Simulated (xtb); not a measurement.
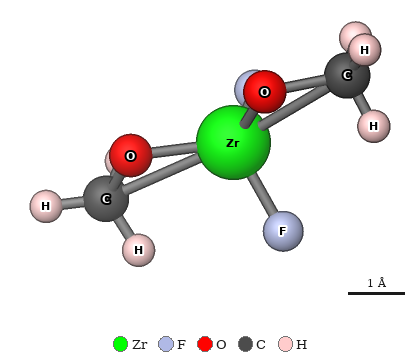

Figure 1. The structure as given in the input (ball-and-stick view, seen at a tilt). Sticks mark near contacts. Bond lengths as drawn: C–H 1.03 to 1.20 Å, C–O 1.48 to 1.52 Å, C–Zr 2.71 to 2.73 Å, F–Zr 1.83 to 1.85 Å and O–Zr 1.85 to 1.86 Å.

**Geometry relaxation, with input and output: C2H6F2O2Zr (part 1 of 5)**

C2H6F2O2Zr (ZrF2(OMe)2), computed with GFN2-xTB (xtb 6.7.1).

Input (input.xyz):
```
13

Zr    -0.00261000    -0.00785000     0.06016000
F     -0.00715000     0.08594000     1.88634000
F      1.76252000    -0.06800000    -0.49942000
O     -0.88232000     1.48242000    -0.60332000
C     -0.09014000     2.70754000    -0.19026000
H     -0.08328000     2.72171000     0.84358000
H     -0.61398000     3.53112000    -0.51871000
H      0.96479000     2.65134000    -0.65595000
O     -0.89975000    -1.51361000    -0.56976000
C     -0.23981000    -2.70316000     0.00555000
H      0.88298000    -2.66755000    -0.40597000
H     -0.73138000    -3.59737000    -0.35895000
H     -0.19662000    -2.60567000     1.09668000
```

File .CHRG:
```
0
```

File .UHF:
```
0
```

Launched with:
```bash
xtb input.xyz -o extreme --gfn 2 > input.out 2> xtb.err
```

The program's output:
```
* xtb version 6.7.1
   ID    Z sym.   atoms
    1   40 Zr     1
    2    9 F      2, 3
    3    8 O      4, 9
    4    6 C      5, 10
    5    1 H      6-8, 11-13

           -------------------------------------------------
          |                Calculation Setup                |
           -------------------------------------------------

          program call               : xtb input.xyz -o extreme --gfn 2
          coordinate file            : input.xyz
          omp threads                :                     1

           -------------------------------------------------
          |                 G F N 2 - x T B                 |
           -------------------------------------------------

      * Hamiltonian:
        H0-scaling (s, p, d)           1.850000    2.230000    2.230000
        zeta-weighting                 0.500000
      * Dispersion:
        s8                             2.700000
        a1                             0.520000
        a2                             5.000000
        s9                             5.000000
      * Repulsion:
        kExp                           1.500000    1.000000
        rExp                           1.000000
      * Coulomb:
        alpha                          2.000000
        third order                    shell-resolved
        anisotropic                    true
        a3                             3.000000
        a5                             4.000000
        cn-shift                       1.200000
        cn-exp                         4.000000
        max-rad                        5.000000

          ...................................................
          :                      SETUP                      :
          :.................................................:
          :  # basis functions                  40          :
          :  # atomic orbitals                  39          :
          :  # shells                           21          :
          :  # electrons                        44          :
          :  max. iterations                   250          :
          :  Hamiltonian                  GFN2-xTB          :
          :  restarted?                      false          :
          :  GBSA solvation                  false          :
          :  PC potential                    false          :
          :  electronic temp.          300.0000000     K    :
          :  accuracy                    1.0000000          :
          :  -> integral cutoff          0.2500000E+02      :
          :  -> integral neglect         0.1000000E-07      :
          :  -> SCF convergence          0.1000000E-05 Eh   :
          :  -> wf. convergence          0.1000000E-03 e    :
          :  Broyden damping             0.4000000          :
          :  net charge                          0          :
          :  unpaired electrons                  0          :
          ...................................................

 iter      E             dE          RMSdq      gap      omega  full diag
   1    -26.8430536 -0.268431E+02  0.113E+01    3.21       0.0  T
   2    -26.9795238 -0.136470E+00  0.451E+00    4.66       1.0  T
   3    -26.9823550 -0.283113E-02  0.334E+00    4.37       1.0  T
   4    -26.9830154 -0.660403E-03  0.123E+00    4.32       1.0  T
   5    -26.9833108 -0.295448E-03  0.355E-01    4.48       1.0  T
   6    -26.9834437 -0.132868E-03  0.118E-01    4.47       1.0  T
   7    -26.9834478 -0.411066E-05  0.385E-02    4.45       1.0  T
   8    -26.9834491 -0.133519E-05  0.113E-02    4.46       2.5  T
   9    -26.9834492 -0.787849E-07  0.233E-03    4.46      11.9  T
  10    -26.9834492 -0.306639E-08  0.333E-04    4.46      83.4  T
  11    -26.9834492 -0.110859E-09  0.159E-04    4.46     174.8  T

   *** convergence criteria satisfied after 11 iterations ***

         #    Occupation            Energy/Eh            Energy/eV
      -------------------------------------------------------------
         1        2.0000           -0.8446820             -22.9850
       ...           ...                  ...                  ...
        16        2.0000           -0.4862843             -13.2325
        17        2.0000           -0.4848378             -13.1931
        18        2.0000           -0.4844519             -13.1826
        19        2.0000           -0.4281310             -11.6500
        20        2.0000           -0.4196380             -11.4189
        21        2.0000           -0.4177058             -11.3664
        22        2.0000           -0.4126111             -11.2277 (HOMO)
        23                         -0.2488568              -6.7717 (LUMO)
        24                         -0.2414419              -6.5700
        25                         -0.2003357              -5.4514
        26                         -0.1865056              -5.0751
        27                         -0.1769529              -4.8151
       ...                                ...                  ...
        39                          1.3432422              36.5515
      -------------------------------------------------------------
                  HL-Gap            0.1637543 Eh            4.4560 eV
             Fermi-level           -0.3307339 Eh           -8.9997 eV

 SCC (total)                   0 d,  0 h,  0 min,  0.014 sec
 SCC setup                      ...        0 min,  0.000 sec (  1.281%)
 Dispersion                     ...        0 min,  0.000 sec (  0.532%)
 classical contributions        ...        0 min,  0.000 sec (  0.212%)
 integral evaluation            ...        0 min,  0.002 sec ( 15.669%)
 iterations                     ...        0 min,  0.007 sec ( 49.484%)
 molecular gradient             ...        0 min,  0.004 sec ( 31.322%)
 printout                       ...        0 min,  0.000 sec (  1.377%)

         :::::::::::::::::::::::::::::::::::::::::::::::::::::
         ::                     SUMMARY                     ::
         :::::::::::::::::::::::::::::::::::::::::::::::::::::
         :: total energy             -26.820763761137 Eh    ::
         :: gradient norm              0.140006880355 Eh/a0 ::
         :: HOMO-LUMO gap              4.455982288341 eV    ::
         ::.................................................::
         :: SCC energy               -26.983443573935 Eh    ::
         :: -> isotropic ES            0.123054392072 Eh    ::
         :: -> anisotropic ES         -0.002580325209 Eh    ::
         :: -> anisotropic XC          0.001393427980 Eh    ::
         :: -> dispersion             -0.006103811935 Eh    ::
         :: repulsion energy           0.162679812798 Eh    ::
         :: add. restraining           0.000000000000 Eh    ::
         :: total charge              -0.000000000000 e     ::
         :::::::::::::::::::::::::::::::::::::::::::::::::::::

      -----------------------------------------------------------
     |                   =====================                   |
     |                        A N C O P T                        |
     |                   =====================                   |
     |               Approximate Normal Coordinate               |
     |                Rational Function Optimizer                |
      -----------------------------------------------------------
      -----------------------------------------------------------
     |                   =====================                   |
     |                        A N C O P T                        |
     |                   =====================                   |
     |               Approximate Normal Coordinate               |
     |                Rational Function Optimizer                |
      -----------------------------------------------------------

          ...................................................
          :                      SETUP                      :
          :.................................................:
          :   optimization level           extreme          :
          :   max. optcycles                   260          :
          :   ANC micro-cycles                  20          :
          :   degrees of freedom                33          :
          :.................................................:
          :   RF solver                   davidson          :
          :   write xtbopt.log                true          :
          :   linear?                        false          :
          :   energy convergence         0.5000000E-07 Eh   :
          :   grad. convergence          0.5000000E-04 Eh/α :
          :   maxmium RF displ.          1.0000000          :
          :   Hlow (freq-cutoff)         0.1000000E-01      :
          :   Hmax (freq-cutoff)         5.0000000          :
          :   S6 in model hess.         20.0000000          :
          ...................................................

generating ANC from exact Hessian ...
Using Lindh-Hessian (1995)
 Shifting diagonal of input Hessian by    8.8991994010689784E-003
 Lowest  eigenvalues of input Hessian
    0.000000    0.000000    0.000000    0.000000    0.000000    0.000000
    0.010000    0.010675    0.012417    0.012634    0.015169    0.018257
    0.019257    0.028571    0.037298    0.041002    0.042152    0.072072
 Highest eigenvalues
    0.876534    1.052164    1.140084    1.169754    1.209144    1.294848

........................................................................
.............................. CYCLE    1 ..............................
........................................................................

 iter      E             dE          RMSdq      gap      omega  full diag
   1    -26.9834492 -0.269834E+02  0.722E-05    4.46       0.0  T
   2    -26.9834492 -0.329337E-11  0.376E-05    4.46     738.4  T
   3    -26.9834492 -0.145661E-12  0.162E-05    4.46    1716.0  T
     SCC iter.                  ...        0 min,  0.002 sec
     gradient                   ...        0 min,  0.004 sec
 * total energy  :   -26.8207638 Eh     change       -0.9929835E-11 Eh
   gradient norm :     0.1400068 Eh/α   predicted     0.0000000E+00 (-100.00%)
   displ. norm   :     0.2177863 α      lambda       -0.2263262E-01
   maximum displ.:     0.1177581 α      in ANC's #21, #32, #23, ...

........................................................................
.............................. CYCLE    2 ..............................
........................................................................

 iter      E             dE          RMSdq      gap      omega  full diag
   1    -26.9885227 -0.269885E+02  0.312E-01    4.38       0.0  T
   2    -26.9886460 -0.123265E-03  0.238E-01    4.41       1.0  T
   3    -26.9886525 -0.654836E-05  0.147E-01    4.41       1.0  T
   4    -26.9886548 -0.228901E-05  0.206E-02    4.41       1.3  T
   5    -26.9886550 -0.213514E-06  0.871E-03    4.41       3.2  T
   6    -26.9886550 -0.266689E-07  0.332E-03    4.41       8.4  T
   7    -26.9886551 -0.464584E-08  0.690E-04    4.41      40.2  T
   8    -26.9886551 -0.331994E-09  0.486E-04    4.41      57.0  T
     SCC iter.                  ...        0 min,  0.007 sec
     gradient                   ...        0 min,  0.003 sec
 * total energy  :   -26.8362702 Eh     change       -0.1550641E-01 Eh
   gradient norm :     0.0595871 Eh/α   predicted    -0.1185305E-01 ( -23.56%)
   displ. norm   :     0.1457071 α      lambda       -0.6691205E-02
   maximum displ.:     0.0612296 α      in ANC's #32, #21, #23, ...

........................................................................
.............................. CYCLE    3 ..............................
........................................................................

 iter      E             dE          RMSdq      gap      omega  full diag
   1    -26.9915559 -0.269916E+02  0.262E-01    4.29       0.0  T
   2    -26.9916433 -0.873811E-04  0.239E-01    4.33       1.0  T
   3    -26.9916465 -0.320140E-05  0.181E-01    4.33       1.0  T
   4    -26.9916487 -0.216947E-05  0.205E-02    4.32       1.4  T
   5    -26.9916488 -0.156505E-06  0.899E-03    4.32       3.1  T
   6    -26.9916488 -0.106726E-07  0.337E-03    4.32       8.2  T
   7    -26.9916488 -0.285568E-08  0.624E-04    4.32      44.5  T
   8    -26.9916488 -0.147409E-09  0.348E-04    4.32      79.7  T
     SCC iter.                  ...        0 min,  0.003 sec
     gradient                   ...        0 min,  0.003 sec
 * total energy  :   -26.8395542 Eh     change       -0.3283995E-02 Eh
   gradient norm :     0.0139237 Eh/α   predicted    -0.3416630E-02 (   4.04%)
   displ. norm   :     0.0578903 α      lambda       -0.3887230E-03
   maximum displ.:     0.0319275 α      in ANC's #7, #3, #10, ...

........................................................................
.............................. CYCLE    4 ..............................
........................................................................

 iter      E             dE          RMSdq      gap      omega  full diag
   1    -26.9889852 -0.269890E+02  0.112E-01    4.32       0.0  T
   2    -26.9889887 -0.354648E-05  0.609E-02    4.33       1.0  T
   3    -26.9889890 -0.225724E-06  0.233E-02    4.32       1.2  T
   4    -26.9889890 -0.511452E-07  0.529E-03    4.32       5.2  T
   5    -26.9889890 -0.914735E-08  0.302E-03    4.32       9.2  T
   6    -26.9889890 -0.184261E-08  0.542E-04    4.32      51.2  T
   7    -26.9889890 -0.146940E-09  0.294E-04    4.32      94.3  T
     SCC iter.                  ...        0 min,  0.003 sec
     gradient                   ...        0 min,  0.003 sec
 * total energy  :   -26.8397856 Eh     change       -0.2313983E-03 Eh
   gradient norm :     0.0047902 Eh/α   predicted    -0.1950115E-03 ( -15.72%)
   displ. norm   :     0.0325727 α      lambda       -0.7166516E-04
   maximum displ.:     0.0149697 α      in ANC's #8, #7, #3, ...
```

The xtb run behind this (13 atoms in its input) needed 0.22 s of wall time on one thread of Intel Xeon at 2.7 GHz. The host was shared with other jobs, which can slow a run.
